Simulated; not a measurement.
**Nudged elastic band of Al$_{2}$NH$_{3}$Cl (charge −1)**

Al$_{2}$NH$_{3}$Cl, charge −1, computed with UKS PBE/def2-SVP.

It belongs to a series of runs on one base structure; here: band between the two ends.

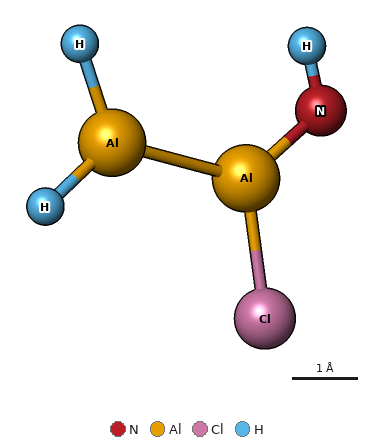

*The structure as given in the input (ball-and-stick view, seen at a tilt). Sticks mark near contacts.*

Bond lengths as drawn: Al–Al 2.58 Å, Al–Cl 2.21 Å, Al–H 1.64 Å, Al–N 1.75 Å and H–N 1.04 Å.

Input
```yaml
crystal:
  periodic: [false, false, false]
  atoms:
    - { symbol: "N", position_ang: [-2.329139, 0.602318, 0.193398] }
    - { symbol: Al, position_ang: [-0.910339, -0.201261, -0.453515] }
    - { symbol: Al, position_ang: [1.565472, -0.084798, 0.270074] }
    - { symbol: Cl, position_ang: [-1.17785, -1.534333, -2.193532] }
    - { symbol: H, position_ang: [-2.116055, 1.201806, 1.012739] }
    - { symbol: H, position_ang: [2.068325, 0.79163, 1.564887] }
    - { symbol: H, position_ang: [2.899586, -0.775351, -0.39406] }
total_charge: -1
magnetization:
  spin_polarized: true
basis:
  gaussian: { orbitals: def2-SVP }
hamiltonian:
  xc: pbe
neb:
  order_check: false
  images: 7
  f_tol: 0.05
  max_iterations: 60
  final_atoms:
    - { symbol: "N", position_ang: [-0.64006876, 0.51614858, 0.03624033] }
    - { symbol: Al, position_ang: [-0.66406163, -1.09009942, -0.79830074] }
    - { symbol: Al, position_ang: [1.15235906, 0.16502753, 0.49180331] }
    - { symbol: Cl, position_ang: [-2.58357822, -1.67587091, -1.76835674] }
    - { symbol: H, position_ang: [-1.22132076, 1.33516793, 0.25391041] }
    - { symbol: H, position_ang: [1.57388869, -0.2097216, 2.03280072] }
    - { symbol: H, position_ang: [2.38278162, 0.95935888, -0.24810628] }
  initial_path:
    images:
      - { positions_ang: [[-2.329139, 0.602318, 0.193398], [-0.910339, -0.201261, -0.453515], [1.565472, -0.084798, 0.270074], [-1.17785, -1.534333, -2.193532], [-2.116055, 1.201806, 1.012739], [2.068325, 0.79163, 1.564887], [2.899586, -0.775351, -0.39406]] }
      - { positions_ang: [[-2.38030633, 0.59445134, 0.17803646], [-0.96286235, -0.194542, -0.46015151], [1.50721124, -0.08331612, 0.25386173], [-1.18982536, -1.52268534, -2.18183738], [-1.82455898, 1.13600808, 0.99701397], [1.96838156, 0.80143047, 1.55070255], [2.88196022, -0.73133544, -0.33763482]] }
      - { positions_ang: [[-2.43147366, 0.58658469, 0.16267493], [-1.01538569, -0.18782299, -0.46678803], [1.44895049, -0.08183425, 0.23764947], [-1.20180072, -1.51103768, -2.17014276], [-1.53306296, 1.07021017, 0.98128894], [1.86843812, 0.81123094, 1.5365181], [2.86433444, -0.68731987, -0.28120965]] }
      - { positions_ang: [[-2.482641, 0.57871803, 0.14731339], [-1.06790904, -0.18110399, -0.47342454], [1.39068973, -0.08035237, 0.2214372], [-1.21377608, -1.49939003, -2.15844814], [-1.24156695, 1.00441225, 0.96556392], [1.76849467, 0.82103141, 1.52233365], [2.84670866, -0.64330431, -0.22478447]] }
      - { positions_ang: [[-2.53380833, 0.57085138, 0.13195186], [-1.12043239, -0.17438499, -0.48006106], [1.33242897, -0.07887049, 0.20522493], [-1.22575144, -1.48774237, -2.14675352], [-0.95007093, 0.93861434, 0.94983889], [1.66855123, 0.83083188, 1.5081492], [2.82908288, -0.59928875, -0.1683593]] }
      - { positions_ang: [[-2.06037344, 0.55717568, 0.10802398], [-1.0063397, -0.4033136, -0.55962098], [1.28741149, -0.01789599, 0.27686953], [-1.56520813, -1.5347745, -2.05215433], [-1.01788339, 1.03775274, 0.77585677], [1.6448856, 0.57069351, 1.63931208], [2.71750757, -0.20962684, -0.18829604]] }
      - { positions_ang: [[-1.58693854, 0.54349998, 0.08409609], [-0.89224701, -0.63224221, -0.6391809], [1.24239401, 0.04307852, 0.34851412], [-1.90466483, -1.58180664, -1.95755513], [-1.08569584, 1.13689113, 0.60187465], [1.62121996, 0.31055514, 1.77047496], [2.60593225, 0.18003507, -0.20823279]] }
      - { positions_ang: [[-1.11350365, 0.52982428, 0.06016821], [-0.77815432, -0.86117081, -0.71874082], [1.19737653, 0.10405302, 0.42015872], [-2.24412153, -1.62883877, -1.86295594], [-1.1535083, 1.23602953, 0.42789253], [1.59755433, 0.05041677, 1.90163784], [2.49435694, 0.56969698, -0.22816954]] }
      - { positions_ang: [[-0.64006876, 0.51614858, 0.03624033], [-0.66406163, -1.09009942, -0.79830074], [1.15235906, 0.16502753, 0.49180331], [-2.58357822, -1.67587091, -1.76835674], [-1.22132076, 1.33516793, 0.25391041], [1.57388869, -0.2097216, 2.03280072], [2.38278162, 0.95935888, -0.24810628]] }
```

Hardware: 2 threads of Intel Xeon (Sapphire Rapids), 16 GiB of memory available, shared host.

Launched with:
```bash
dft run input.yaml --threads 2 --pin off --max-ram 3072MiB --backend cpu --events-out ev --progress --plain --runs-dir out
```

The program's output
```
Engine: dft, x86_64-unknown-linux-gnu
Functional definition: PBE
  parameter kappa = 0.804
  parameter beta = 0.06672455060314922
  exchange = pbe_x(kappa = kappa, mu = beta*pi^2/3)
  correlation = pbe_c(beta = beta)
927 factors; their error is unknown
mean field evaluation 1: about -27224.4128 eV, gradient 4.2e1 eV
mean field evaluation 2: about -27081.6345 eV, gradient 1.1e2 eV
mean field evaluation 4: about -27207.2254 eV, gradient 4.9e1 eV
mean field evaluation 8: about -27233.7543 eV, gradient 1.3e0 eV
mean field evaluation 16: about -27233.7133 eV, gradient 1.0e-3 eV
mean field evaluation 32: about -27233.5132 eV, gradient 1.3e0 eV
mean field -27233.71329498 eV, -1000.8205039165 hartree, gradient 1.9e-5 eV, S^2 0.000000; 6 other end points of the search recorded, 0 dependent functions left out
the calculation of the forces begins
reference -27233.71333661 eV, -1000.8205054467 hartree; 27, 27 occupied and 56, 56 virtual orbitals, 927 factors
927 factors; their error is unknown
mean field evaluation 64: about -27235.3753 eV, gradient 7.9e-3 eV
mean field -27235.37529736 eV, -1000.8815813775 hartree, gradient 3.9e-5 eV, S^2 0.000000; 0 other end points of the search recorded, 0 dependent functions left out
[... from here on the field's lines of each further geometry are left out, up to the last ...]
NEB iter   1: max|band force component| = 1.805e1 eV/Å  barrier→ = 3.0785 eV  barrier← = 4.7405 eV  Δτ_max = 0.2000 Å  (788 SCF iters)
NEB iter   2: max|band force component| = 3.343e0 eV/Å  barrier→ = 2.0767 eV  barrier← = 3.7387 eV  Δτ_max = 0.2000 Å  (265 SCF iters)
NEB iter   3: max|band force component| = 7.734e0 eV/Å  barrier→ = 0.8387 eV  barrier← = 2.5007 eV  Δτ_max = 0.1007 Å  (257 SCF iters)
NEB iter   4: max|band force component| = 2.531e0 eV/Å  barrier→ = 0.3581 eV  barrier← = 2.0201 eV  Δτ_max = 0.1994 Å  (238 SCF iters)
NEB iter   5: max|band force component| = 3.333e0 eV/Å  barrier→ = 0.3531 eV  barrier← = 2.0151 eV  Δτ_max = 0.1014 Å  (252 SCF iters)
NEB iter   6: max|band force component| = 9.197e-1 eV/Å  barrier→ = 0.1506 eV  barrier← = 1.8126 eV  Δτ_max = 0.2000 Å  (235 SCF iters)
NEB iter   7: max|band force component| = 8.392e-1 eV/Å  barrier→ = 0.0753 eV  barrier← = 1.7373 eV  Δτ_max = 0.2000 Å  (253 SCF iters)
NEB iter   8: max|band force component| = 1.214e0 eV/Å  barrier→ = 0.0323 eV  barrier← = 1.6943 eV  Δτ_max = 0.1023 Å  (252 SCF iters)
NEB iter   9: max|band force component| = 6.514e-1 eV/Å  barrier→ = 0.0091 eV  barrier← = 1.6711 eV  Δτ_max = 0.1000 Å  (231 SCF iters)
NEB iter  10: max|band force component| = 4.142e-1 eV/Å  barrier→ = 0.0066 eV  barrier← = 1.6686 eV  CI = image 1  Δτ_max = 0.0996 Å  (230 SCF iters)
NEB iter  11: max|band force component| = 3.330e-1 eV/Å  barrier→ = 0.0043 eV  barrier← = 1.6663 eV  CI = image 1  Δτ_max = 0.0977 Å  (233 SCF iters)
NEB iter  12: max|band force component| = 2.542e-1 eV/Å  barrier→ = 0.0026 eV  barrier← = 1.6646 eV  CI = image 1  Δτ_max = 0.0599 Å  (234 SCF iters)
NEB iter  13: max|band force component| = 1.878e-1 eV/Å  barrier→ = 0.0001 eV  barrier← = 1.6621 eV  CI = image 1  Δτ_max = 0.0636 Å  (225 SCF iters)
NEB iter  14: max|band force component| = 1.433e-1 eV/Å  barrier→ = -0.0019 eV  barrier← = 1.6601 eV  CI = image 1  Δτ_max = 0.1009 Å  (229 SCF iters)
NEB iter  15: max|band force component| = 2.527e-1 eV/Å  barrier→ = -0.0021 eV  barrier← = 1.6599 eV  CI = image 1  Δτ_max = 0.0502 Å  (230 SCF iters)
NEB iter  16: max|band force component| = 8.320e-2 eV/Å  barrier→ = -0.0017 eV  barrier← = 1.6603 eV  CI = image 1  Δτ_max = 0.1012 Å  (232 SCF iters)
NEB iter  17: max|band force component| = 3.174e-1 eV/Å  barrier→ = -0.0010 eV  barrier← = 1.6610 eV  CI = image 1  Δτ_max = 0.0500 Å  (226 SCF iters)
NEB iter  18: max|band force component| = 1.088e-1 eV/Å  barrier→ = -0.0010 eV  barrier← = 1.6610 eV  CI = image 1  Δτ_max = 0.0986 Å  (227 SCF iters)
NEB iter  19: max|band force component| = 1.029e-1 eV/Å  barrier→ = -0.0009 eV  barrier← = 1.6612 eV  CI = image 1  Δτ_max = 0.0343 Å  (229 SCF iters)
NEB iter  20: max|band force component| = 7.015e-2 eV/Å  barrier→ = -0.0007 eV  barrier← = 1.6613 eV  CI = image 1  Δτ_max = 0.1015 Å  (234 SCF iters)
NEB iter  21: max|band force component| = 1.911e-1 eV/Å  barrier→ = -0.0006 eV  barrier← = 1.6614 eV  CI = image 1  Δτ_max = 0.0497 Å  (230 SCF iters)
NEB iter  22: max|band force component| = 6.181e-2 eV/Å  barrier→ = -0.0005 eV  barrier← = 1.6615 eV  CI = image 1  Δτ_max = 0.0509 Å  (225 SCF iters)
the calculation of the forces begins
reference -27235.26750938 eV, -1000.8776202423 hartree; 27, 27 occupied and 56, 56 virtual orbitals, 927 factors
927 factors; their error is unknown
mean field evaluation 1696: about -27218.0690 eV, gradient 3.4e1 eV
mean field -27233.71367876 eV, -1000.8205180202 hartree, gradient 5.8e-6 eV, S^2 0.000000; 7 other end points of the search recorded, 0 dependent functions left out
the calculation of the forces begins
reference -27233.71372029 eV, -1000.8205195464 hartree; 27, 27 occupied and 56, 56 virtual orbitals, 927 factors
NEB iter  23: max|band force component| = 3.757e-2 eV/Å  barrier→ = -0.0004 eV  barrier← = 1.6616 eV  CI = image 1  Δτ_max = 0.0000 Å  (752 SCF iters)
```

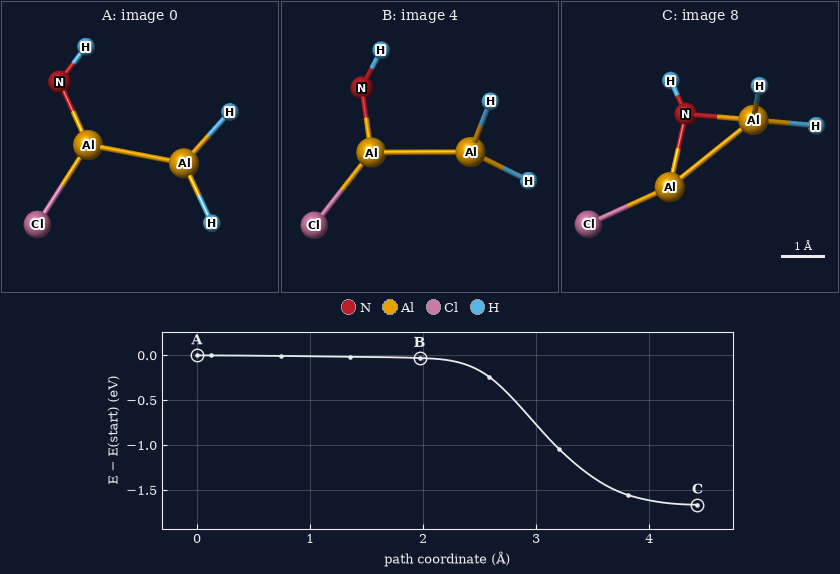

*Images of the last band (counted from 0; ball-and-stick, seen at a tilt) above the energy along the path; the line is a cubic interpolation that uses the forces.*

No image lies above both ends; the end is 1.662 eV below the start. The path is 4.43 Å long. The band converged in 23 iterations.

```
Total energy: -27233.71372029 eV, -1000.8205195464 hartree
Atom 0 at    -2.318417     0.640128     0.165020 Å, force     0.004406    -0.005889    -0.007902 eV/Å
Atom 1 at    -0.911763    -0.208742    -0.450488 Å, force    -0.001908    -0.001074    -0.003047 eV/Å
Atom 2 at     1.560811    -0.104756     0.284702 Å, force    -0.001494    -0.001416     0.000750 eV/Å
Atom 3 at    -1.186732    -1.551185    -2.182560 Å, force    -0.000904     0.001342     0.004421 eV/Å
Atom 4 at    -2.103135     1.228960     0.991332 Å, force    -0.001220     0.005955     0.006136 eV/Å
Atom 5 at     2.052564     0.716617     1.619217 Å, force     0.000235    -0.001587     0.001345 eV/Å
Atom 6 at     2.906672    -0.721010    -0.427231 Å, force     0.000884     0.002670    -0.001703 eV/Å
Dipole moment:     0.263390    -0.202560    -0.135895 e Å
this run last wrote the band of iteration 23 to [file]
```

The last band as extended XYZ (Å, eV, eV/Å)
```
7
Properties=species:S:1:pos:R:3:forces:R:3 image=0 energy=-27233.71330
N    -2.3291    0.6023    0.1934   -0.0009   0.0000  -0.0022
Al   -0.9103   -0.2013   -0.4535    0.0019   0.0009   0.0019
Al    1.5655   -0.0848    0.2701   -0.0007   0.0002   0.0004
Cl   -1.1779   -1.5343   -2.1935   -0.0019  -0.0009  -0.0003
H    -2.1161    1.2018    1.0127    0.0003  -0.0003   0.0002
H     2.0683    0.7916    1.5649    0.0004  -0.0006   0.0007
H     2.8996   -0.7754   -0.3941    0.0010   0.0007  -0.0007
7
Properties=species:S:1:pos:R:3:forces:R:3 image=1 energy=-27233.71368
N    -2.3184    0.6401    0.1650    0.0044  -0.0059  -0.0079
Al   -0.9118   -0.2087   -0.4505   -0.0019  -0.0011  -0.0030
Al    1.5608   -0.1048    0.2847   -0.0015  -0.0014   0.0008
Cl   -1.1867   -1.5512   -2.1826   -0.0009   0.0013   0.0044
H    -2.1031    1.2290    0.9913   -0.0012   0.0060   0.0061
H     2.0526    0.7166    1.6192    0.0002  -0.0016   0.0013
H     2.9067   -0.7210   -0.4272    0.0009   0.0027  -0.0017
7
Properties=species:S:1:pos:R:3:forces:R:3 image=2 energy=-27233.71930
N    -2.2252    0.7745    0.0601    0.0391   0.0188   0.0227
Al   -0.9168   -0.2797   -0.4420   -0.0164  -0.0044  -0.0089
Al    1.5363   -0.1780    0.3273   -0.0006   0.0067  -0.0045
Cl   -1.2843   -1.6806   -2.1057   -0.0027  -0.0060   0.0037
H    -1.9937    1.3425    0.8974   -0.0255  -0.0129  -0.0201
H     1.9658    0.4010    1.8027    0.0071  -0.0092   0.0012
H     2.9180   -0.3797   -0.5397   -0.0010   0.0070   0.0059
7
Properties=species:S:1:pos:R:3:forces:R:3 image=3 energy=-27233.72873
N    -2.0618    0.8803   -0.0358   -0.0015  -0.0011  -0.0195
Al   -0.9092   -0.3593   -0.4650    0.0030  -0.0048   0.0055
Al    1.5115   -0.2452    0.3552   -0.0037  -0.0023  -0.0024
Cl   -1.4419   -1.7986   -2.0427   -0.0039   0.0005   0.0058
H    -1.8669    1.4658    0.7936    0.0095   0.0024   0.0097
H     1.8858    0.0836    1.9196   -0.0032  -0.0058   0.0007
H     2.8825   -0.0265   -0.5249   -0.0002   0.0111   0.0001
7
Properties=species:S:1:pos:R:3:forces:R:3 image=4 energy=-27233.74266
N    -1.7765    0.9322   -0.0899    0.0360   0.0152   0.0349
Al   -0.9013   -0.5158   -0.5091   -0.0021   0.0046   0.0017
Al    1.4409   -0.2680    0.3743    0.0024  -0.0025  -0.0019
Cl   -1.6598   -1.8641   -2.0620   -0.0196  -0.0178  -0.0091
H    -1.5838    1.4785    0.7647    0.0071  -0.0176  -0.0352
H     1.7121   -0.0061    1.9696   -0.0144  -0.0057   0.0106
H     2.7684    0.2433   -0.4476   -0.0093   0.0238  -0.0009
7
Properties=species:S:1:pos:R:3:forces:R:3 image=5 energy=-27233.95146
N    -1.3160    0.8455    0.0878    0.7606  -0.1418   0.2275
Al   -0.8735   -0.6729   -0.5692    0.0517  -0.2416  -0.1233
Al    1.3221   -0.1314    0.3615   -0.2013   0.1927   0.0198
Cl   -1.8273   -1.9369   -2.0853   -0.2370  -0.0854  -0.0879
H    -1.6577    1.5554    0.7293   -0.1285   0.1757  -0.0890
H     1.6922   -0.0253    1.9517   -0.0912  -0.0571   0.0234
H     2.6602    0.3657   -0.4759   -0.1542   0.1575   0.0295
7
Properties=species:S:1:pos:R:3:forces:R:3 image=6 energy=-27234.74986
N    -0.9333    0.7482    0.2047    0.8419  -0.2391   0.2352
Al   -0.8457   -0.8022   -0.6411    0.0790  -0.3045  -0.1753
Al    1.1436    0.0425    0.4110   -0.4032   0.4025   0.1305
Cl   -2.0429   -1.9294   -2.0966   -0.4052   0.0029  -0.0680
H    -1.4833    1.5238    0.6182    0.3414  -0.1011  -0.2685
H     1.6519   -0.0461    1.9673   -0.1229  -0.0214   0.0622
H     2.5096    0.4632   -0.4635   -0.3310   0.2607   0.0839
7
Properties=species:S:1:pos:R:3:forces:R:3 image=7 energy=-27235.26747
N    -0.7348    0.6141    0.1502    0.1406  -0.0996  -0.0270
Al   -0.7537   -0.9787   -0.7009    0.0680  -0.1341  -0.0480
Al    1.1074    0.1152    0.4900   -0.0253   0.0595   0.0515
Cl   -2.3393   -1.7781   -2.0262   -0.1866   0.0937   0.0461
H    -1.2635    1.4538    0.4349    0.1306  -0.0718  -0.1210
H     1.5915   -0.0771    2.0442   -0.0379  -0.0089   0.0504
H     2.3925    0.6508   -0.3924   -0.0893   0.1612   0.0481
7
Properties=species:S:1:pos:R:3:forces:R:3 image=8 energy=-27235.37530
N    -0.6401    0.5161    0.0362    0.0158  -0.0116  -0.0013
Al   -0.6641   -1.0901   -0.7983    0.0029  -0.0061   0.0012
Al    1.1524    0.1650    0.4918   -0.0002  -0.0036  -0.0037
Cl   -2.5836   -1.6759   -1.7684   -0.0057  -0.0003  -0.0036
H    -1.2213    1.3352    0.2539   -0.0053   0.0142   0.0065
H     1.5739   -0.2097    2.0328   -0.0033   0.0049  -0.0027
H     2.3828    0.9594   -0.2481   -0.0043   0.0024   0.0036
```

Summary

```csv
quantity,value
outcome,converged
"highest image above the start",0.000 eV
"highest image above the end",1.662 eV
wall time,3.8 min (CPU time 7.4 min)
peak memory,0.18 GiB
```

Notes

Whether the highest image is a saddle point, and of what order, was not checked.
